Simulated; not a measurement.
# W2C monolayer under uniaxial strain along a, the zigzag direction, with the width clamped, part 2 of 3

Wanted: the shifts of the zone-centre modes of W2C monolayer with strain.

DFT PBE, scalar-relativistic, plane waves, PAW; PAW set soft_1.

So far. Step 4 (Tight relaxation): The largest force component left is 0.010 meV/Å, within the tolerances set.

### Step 5. Zone-centre response at rest

Phonons follow from the second derivative of the energy, found here by linear response.

The modes at rest are the reference of the series.

input.yaml reads:

```yaml
crystal:
  lattice:
    - [2.8739283236, 0.0, 0.0]
    - [-1.4369641618, 2.4888949369, 0.0]
    - [0.0, 0.0, 28.6]
  atoms:
    - { symbol: C, position: [0.0, 0.0, 0.3496503497] }
    - { symbol: W, position: [0.3333333333, 0.6666666667, 0.395965656] }
    - { symbol: W, position: [0.6666666667, 0.3333333333, 0.3033350434] }
  periodic: [true, true, false]
kpoints:
  mp_grid: { grid: [18, 18, 1] }
hamiltonian:
  xc: pbe
  pseudopotentials: { kind: paw, paw: { folder: soft_1 } }
scf:
  occupations: { method: methfessel_paxton, width: 0.2 }
output:
  eigenvalues: true
phonons:
  method: dfpt
```

Command:

```
$ dft run input.yaml --threads 4 --pin off --max-ram 16384MiB --backend cpu --events-out ev --progress --plain --runs-dir out
```

Numbers of over 12 decimals in the logs are rounded to 6 here.

What it wrote:

```text
Warning: crystal.symmetry: narrowed to the stabiliser of the run's FFT grids — unitary ops 12 → 6. A phonons.method: dfpt run fills in the rows of the dynamical matrix that it does not solve by its symmetry operations, which is exact only for operations that map its FFT grids onto themselves: filled in by any other, the frequencies could depend on the order in which like atoms are typed, or, by more than the grids' own error, on where the crystal sits among the grids' points. Excluded: 6 operations. The run can therefore solve more perturbations, solve them on more k-points, or both, and cost more. [rest of the remark cut]
[...]
Crystal: 3 atoms, lattice volume = 204.573 Å³
Basis set: ecut = 420 eV, 3995 PW (Γ), exchange–correlation on 40×40×384 points (8 copies of the dense FFT grid, shifted against one another)
Bands: 20, of which v1, the nominal top of the filled ones, is band 16 counted from 1 (15 counted from 0)
Symmetry: 12 space group operations
k-points: 91 of 324 (irreducible under 2 space group operations, time reversal used)
[...]
SCF iter   1: F=—  HF=-21022.484030 eV  |F-HF|=—  |Δ(HF+E_count)|=         —  Δρ=5.41e-2  dr2=1.36e1  ethr=3.10e-3  ⟨swp⟩=11.9  Hψ=33025  notcnv=0
automatic band count: the SCF goes on with 24 bands, as 20 were too few: they end inside the smearing window of the response
[...]
SCF iter   2: F=—  HF=-21024.757049 eV  |F-HF|=—  |Δ(HF+E_count)|=    2.27e0  S|Δr|=    0.00e0  Δρ=7.15e-2  dr2=2.68e1  ethr=3.10e-3  ⟨swp⟩=5.5  Hψ=7587  notcnv=0  defer=246
[...]
SCF iter  12: F=-21019.722798 eV  HF=-21019.722798 eV  |F-HF|=7.28e-11  |Δ(HF+E_count)|=  3.78e-10  S|Δr|=    0.00e0  Δρ=2.91e-8  dr2=2.23e-12  ethr=1.00e-12  ⟨swp⟩=25.1  Hψ=21732  notcnv=0
SCF 1 converged in 12 iterations: F = -21019.722798 eV  dr2 = 2.23e-12
[...]
DFPT response loops at Γ: preconditioner auto → none (partly filled bands, converged f_vac=0.743); β = 0.50; Broyden in place of MSR1
SCF converged after 12 iterations
[...]
Free energy (F): -21019.722798 eV
[...]
Internal energy: -21019.722581 eV  (E = F + TS)
E sigma→0 (E₀):  -21019.722744 eV
Entropy (-TS):   -0.000217 eV (-0.072 meV/atom)
Fermi energy:    -5.200162 eV
[...]
--- Band table (eV; the first three rows and the last of 91) ---
  k-point 0: bands = [... 12 lower, -8.9393, -6.1986, -6.1356, -5.9886, -5.9886, -3.9259, -3.9259, -3.5795, ... 4 higher]
  k-point 1: bands = [... 12 lower, -8.8540, -6.2992, -6.1574, -6.0558, -5.8841, -4.2691, -4.1057, -3.5264, ... 4 higher]
  k-point 2: bands = [... 12 lower, -8.6692, -6.6351, -6.5152, -5.9003, -5.5757, -4.5149, -4.2930, -3.5088, ... 4 higher]
  k-point 90: bands = [... 12 lower, -7.6524, -6.8451, -6.5689, -5.7834, -4.2717, -3.3481, -2.2269, -1.1216, ... 4 higher]
--- Phonons (Γ-DFPT): 6 representative perturbations + reference, on 91 of 324 k-points (Σ response iterations 32) ---
  ASR residual: 4.505e-5 → 0.000e0 eV/Å²; symmetrization residual: 1.143e-5 eV/Å²
  The last average, over the group as it would stand without the narrowing to the FFT grids, took up to 9.682e-7 eV/Å² of the zone centre's force constants
  ASR residual per site (eV/Å²): 4.50e-5 2.94e-5 2.74e-5
  Γ frequencies (cm⁻¹): 0.00 0.00 0.00 93.60 93.60 157.34 579.33 579.33 713.17
  non-analytic LO–TO correction: not included (Born effective charges unavailable; polar crystals: no LO–TO splitting at Γ)
```

The job ended after 73 s (4 threads of Arm Neoverse V2, shared host; peak memory 1.4 GiB; 4.7 min of CPU time).

This step gave:

| Property | Result |
| --- | --- |
| sum-rule residual before enforcement | 4.50e-5 eV/Å² |
| point group | -3m |
| highest optical mode at the zone centre (no LO-TO term) | 713.2 cm⁻¹ |
| lowest optical zone-centre mode | 93.6 cm⁻¹ |

Patterns of degenerate modes are one choice out of their space. Modes at Γ, with each element's share of the kinetic energy:

| mode | frequency (cm⁻¹) | symmetry | C % | W % |
| --- | --- | --- | --- | --- |
| 1 | 0.0 | acoustic | 3 | 97 |
| 2 | 0.0 | acoustic | 3 | 97 |
| 3 | 0.0 | acoustic | 3 | 97 |
| 4 | 93.6 | Eg | 0 | 100 |
| 5 | 93.6 | Eg | 0 | 100 |
| 6 | 157.3 | A1g | 0 | 100 |
| 7 | 579.3 | Eu | 97 | 3 |
| 8 | 579.3 | Eu | 97 | 3 |
| 9 | 713.2 | A2u | 97 | 3 |

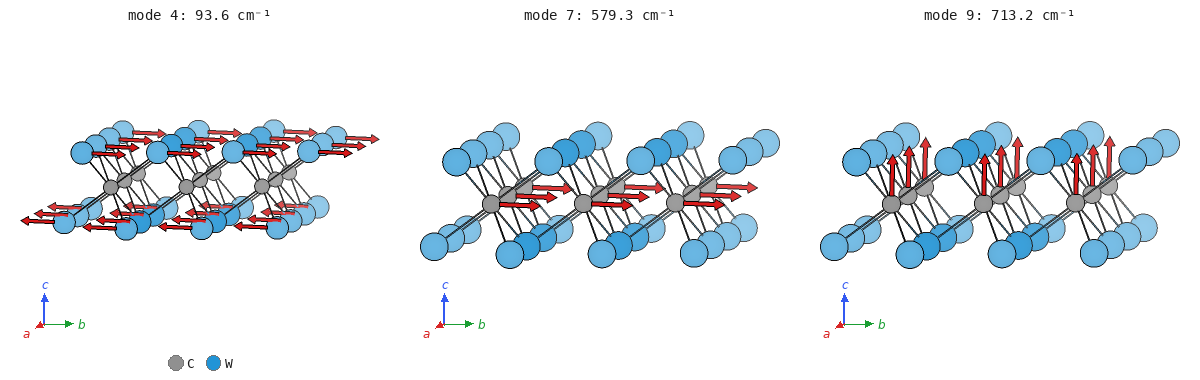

Displacement patterns of modes 4, 7 and 9 at Γ; arrows are exaggerated. 2×2×1 cells are drawn. Some periodic images of atoms are drawn too.

Before it was imposed, the acoustic sum rule was missed by 4.5e-5 eV/Å². Small misses are needed for a sound result but don't prove that mesh and cutoff are converged. The lowest optical mode is real, 93.6 cm⁻¹.

### Step 6. A member of the series: uniaxial strain of +5 % along a, the zigzag direction, with the width clamped

The cell takes a uniaxial strain of +5 % along a, the zigzag direction, with the width clamped. The cell is held, and the atoms relax in it.

input.yaml, the sections that differ from step 5:

```yaml
crystal:
  lattice:
    - [3.0176247396, 0.0, 0.0]
    - [-1.5088123698, 2.4888949369, 0.0]
    - [0.0, 0.0, 28.6]
  atoms:
    - { symbol: C, position: [0.0, 0.0, 0.3496503497] }
    - { symbol: W, position: [0.3398332535, 0.6796665069, 0.3939883851] }
    - { symbol: W, position: [0.6601667465, 0.3203334931, 0.3053123143] }
  periodic: [true, true, false]
output:
  forces: true
  stress: true
  eigenvalues: true
relax:
  adjacent_minimum: "off"
  f_tol: 0.001
  max_steps: 60
# kpoints, hamiltonian, scf: as in step 5
# phonons: removed
```

What it wrote:

```text
[...]
--- Relaxed structure (6 steps of the walk, 6 accepted, 0 SCFs on fresh bases) ---
  F+E_penalty+E_count = -21019.63414046 eV   max|allowed force component| = 1.201e-4 eV/Å
  cell:  # Å, volume = 214.8018 Å³
    - [3.0176247396, 0.0, 0.0]
    - [-1.5088123698, 2.4888949369, 0.0]
    - [0.0, 0.0, 28.6]
  atoms:
    - { symbol: C, position: [0, 0, 0.3496503497] }
    - { symbol: W, position: [0.339803, 0.679606, 0.393420] }
    - { symbol: W, position: [0.660197, 0.320394, 0.305881] }
[key lines of the parts left out:]
SCF converged after 2 iterations
Free energy (F): -21019.634140 eV
Fermi energy:    -5.172260 eV
P = ½ c Tr σ = -2.7552 N/m
```

Wall time 31 s (4 threads); peak memory 0.69 GiB; 2.1 min of CPU time.

Step by step:

```
step  energy less that of the first step (eV)  largest force component (eV/Å)
   1                                   0.0000                          0.1940
   2                                  -0.0029                          0.0516
   3                                  -0.0032                          0.0116
   4                                  -0.0032                          0.0065
   5                                  -0.0032                          0.0001
   6                                  -0.0032                          0.0001
```

Forces are held to the 4 operations that the run works with; a distortion that breaks them can't arise in this run.

The atoms that moved most (Å):

| atom | dx | dy | dz | length |
| --- | --- | --- | --- | --- |
| W2 | 0.000 | 0.000 | -0.016 | 0.016 |
| W3 | 0.000 | 0.000 | 0.016 | 0.016 |

The relaxed structure:

```cif
data_structure
_symmetry_space_group_name_H-M 'P 1'
_symmetry_Int_Tables_number 1
_cell_length_a 3.0176
_cell_length_b 2.9105
_cell_length_c 28.6000
_cell_angle_alpha 90.000
_cell_angle_beta 90.000
_cell_angle_gamma 121.225
_cell_volume 214.80
loop_
_atom_site_label
_atom_site_type_symbol
_atom_site_fract_x
_atom_site_fract_y
_atom_site_fract_z
_atom_site_occupancy
C1 C 0.00000 0.00000 0.34965 1
W2 W 0.33980 0.67961 0.39342 1
W3 W 0.66020 0.32039 0.30588 1
```

This step gave:

| Item | Value |
| --- | --- |
| area per atom | 2.504 Å² |

The largest force component left is 0.12 meV/Å.

### Step 7. Zone-centre modes of the member: uniaxial strain of +5 % along a, the zigzag direction, with the width clamped

The zone-centre modes follow for uniaxial strain of +5 % along a, the zigzag direction, with the width clamped.

input.yaml, the sections that differ from step 6:

```yaml
crystal:
  lattice:
    - [3.0176247396, 0.0, 0.0]
    - [-1.5088123698, 2.4888949369, 0.0]
    - [0.0, 0.0, 28.6]
  atoms:
    - { symbol: C, position: [0.0, 0.0, 0.3496503497] }
    - { symbol: W, position: [0.3398028272, 0.6796056544, 0.393419776] }
    - { symbol: W, position: [0.6601971728, 0.3203943456, 0.3058809234] }
  periodic: [true, true, false]
output:
  eigenvalues: true
phonons:
  method: dfpt
# kpoints, hamiltonian, scf: as in step 6
# relax: removed
```

What it wrote:

```text
[...]
Crystal: 3 atoms, lattice volume = 214.802 Å³
Basis set: ecut = 420 eV, 4147 PW (Γ), exchange–correlation on 48×48×384 points (8 copies of the dense FFT grid, shifted against one another)
Bands: 20, of which v1, the nominal top of the filled ones, is band 16 counted from 1 (15 counted from 0)
Symmetry: 4 space group operations
k-points: 91 of 324 (irreducible under 2 space group operations, time reversal used)
[...]
SCF iter   1: F=—  HF=-21022.408057 eV  |F-HF|=—  |Δ(HF+E_count)|=         —  Δρ=5.24e-2  dr2=1.35e1  ethr=3.10e-3  ⟨swp⟩=11.5  Hψ=32828  notcnv=0
[...]
SCF iter  11: F=-21019.634140 eV  HF=-21019.634140 eV  |F-HF|=6.91e-11  |Δ(HF+E_count)|=   1.42e-9  S|Δr|=    0.00e0  Δρ=7.41e-8  dr2=9.65e-12  ethr=1.00e-12  ⟨swp⟩=24.0  Hψ=24654  notcnv=0
SCF 1 converged in 11 iterations: F = -21019.634140 eV  dr2 = 9.65e-12
[...]
SCF converged after 11 iterations
[...]
Free energy (F): -21019.634140 eV
[...]
Internal energy: -21019.637476 eV  (E = F + TS)
E sigma→0 (E₀):  -21019.634974 eV
Entropy (-TS):   0.003336 eV (1.112 meV/atom)
Fermi energy:    -5.172264 eV
[...]
--- Band table (eV; the first three rows and the last of 91) ---
  k-point 0: bands = [... 12 lower, -8.3048, -6.6891, -6.2408, -6.2064, -5.7109, -4.4530, -4.3293, -3.9589, ... 4 higher]
  k-point 1: bands = [... 12 lower, -8.2466, -6.5879, -6.3887, -6.1165, -5.8582, -4.6108, -4.5138, -3.7723, ... 4 higher]
  k-point 2: bands = [... 12 lower, -8.1093, -6.7204, -6.3694, -6.2908, -5.8509, -4.7856, -4.6284, -3.4984, ... 4 higher]
  k-point 90: bands = [... 12 lower, -7.7486, -6.9454, -6.6648, -5.6229, -4.1965, -3.4600, -2.2633, -2.1482, ... 4 higher]
  ° read free of the cell's end (the report's vacuum.weakly_bound_levels)
[...]
ASR residual: 1.047e-4 → 0.000e0 eV/Å²; symmetrization residual: 3.839e-6 eV/Å²
[...]
ASR residual per site (eV/Å²): 1.05e-4 1.58e-5 1.58e-5
  Γ frequencies (cm⁻¹): 0.00 0.00 0.00 90.68 97.31 140.81 609.29 621.23 693.23
[...]
```

Wall time 1.9 min (4 threads); peak memory 1.5 GiB; 7.1 min of CPU time.

Numbers from this step:

```yaml
sum_rule_residual_before_enforcement: 1.05e-4 eV/Å²
point_group: 2/m
highest_optical_mode_at_the_zone_centre_no_lo_to_term: 693.2 cm⁻¹
lowest_optical_zone_centre_mode: 90.68 cm⁻¹
```

Patterns of degenerate modes are one choice out of their space. The modes at Γ (shares of kinetic energy by element, %):

```csv
mode,frequency (cm⁻¹),symmetry,C %,W %
1,0.0,acoustic,3,97
2,0.0,acoustic,3,97
3,0.0,acoustic,3,97
4,90.7,Bg,0,100
5,97.3,Ag,0,100
6,140.8,Ag,0,100
7,609.3,Au,97,3
8,621.2,Bu,97,3
9,693.2,Bu,97,3
```

The lowest optical mode is real, 90.7 cm⁻¹, and the highest lies at 693.2 cm⁻¹.

Between step 5 and this run (strain 5 %) the value for the highest optical mode at the zone centre (no LO-TO term) moves from 713 cm⁻¹ to 693 cm⁻¹ (-3 %).

### Step 8. A member of the series: uniaxial strain of -3 % along a, the zigzag direction, with the width clamped

The cell takes a uniaxial strain of -3 % along a, the zigzag direction, with the width clamped. The cell is held, and the atoms relax in it.

input.yaml, the sections that differ from step 7:

```yaml
crystal:
  lattice:
    - [2.787710474, 0.0, 0.0]
    - [-1.393855237, 2.4888949369, 0.0]
    - [0.0, 0.0, 28.6]
  atoms:
    - { symbol: C, position: [0.0, 0.0, 0.3496503497] }
    - { symbol: W, position: [0.3294710526, 0.6589421052, 0.3966406997] }
    - { symbol: W, position: [0.6705289474, 0.3410578948, 0.3026599997] }
  periodic: [true, true, false]
output:
  forces: true
  stress: true
  eigenvalues: true
relax:
  adjacent_minimum: "off"
  f_tol: 0.001
  max_steps: 60
# kpoints, hamiltonian, scf: as in step 7
# phonons: removed
```

What it wrote:

```text
[...]
Crystal: 3 atoms, lattice volume = 198.436 Å³
Basis set: ecut = 420 eV, 3907 PW (Γ), exchange–correlation on 40×40×384 points (8 copies of the dense FFT grid, shifted against one another)
Bands: 20, of which v1, the nominal top of the filled ones, is band 16 counted from 1 (15 counted from 0)
Symmetry: 4 space group operations
[...]
--- Relaxed structure (5 steps of the walk, 5 accepted, 0 SCFs on fresh bases) ---
  F+E_penalty+E_count = -21019.67313088 eV   max|allowed force component| = 5.925e-4 eV/Å
  cell:  # Å, volume = 198.4359 Å³
    - [2.787710474, 0.0, 0.0]
    - [-1.393855237, 2.4888949369, 0.0]
    - [0.0, 0.0, 28.6]
  atoms:
    - { symbol: C, position: [0.0, 0.0, 0.3496503497] }
    - { symbol: W, position: [0.328205, 0.656410, 0.396907] }
    - { symbol: W, position: [0.671795, 0.343590, 0.302394] }
[key lines of the parts left out:]
SCF converged after 2 iterations
Free energy (F): -21019.673131 eV
Fermi energy:    -5.134969 eV
P = ½ c Tr σ = 5.3177 N/m
```

The job ended after 23 s (4 threads; peak memory 0.66 GiB; 91 s of CPU time).

Relaxation path:

```
step  energy less that of the first step (eV)  largest force component (eV/Å)
   1                                   0.0000                          0.1615
   2                                  -0.0015                          0.0187
   3                                  -0.0015                          0.0100
   4                                  -0.0016                          0.0006
   5                                  -0.0016                          0.0006
```

The run keeps the 4 symmetry operations that it works with, so distortions that break them were not tested.

Final coordinates:

```cif
data_structure
_symmetry_space_group_name_H-M 'P 1'
_symmetry_Int_Tables_number 1
_cell_length_a 2.7877
_cell_length_b 2.8526
_cell_length_c 28.6000
_cell_angle_alpha 90.000
_cell_angle_beta 90.000
_cell_angle_gamma 119.250
_cell_volume 198.44
loop_
_atom_site_label
_atom_site_type_symbol
_atom_site_fract_x
_atom_site_fract_y
_atom_site_fract_z
_atom_site_occupancy
C1 C 0.00000 0.00000 0.34965 1
W2 W 0.32821 0.65641 0.39691 1
W3 W 0.67179 0.34359 0.30239 1
```

This step gave:

```yaml
area_per_atom: 2.313 Å²
```

The largest force component left is 0.59 meV/Å.

(Continued in part 3 of 3.)

[Logs are printed without paths, hosts, clocks, repeated set-up lines and the standing remarks that a program may print on its own settings, such as how far it seeks lower states.]

[Hosts, paths, dates, database ids (printed as entryN), source tags and the programs' standing remarks are cut or masked in the printed files.]
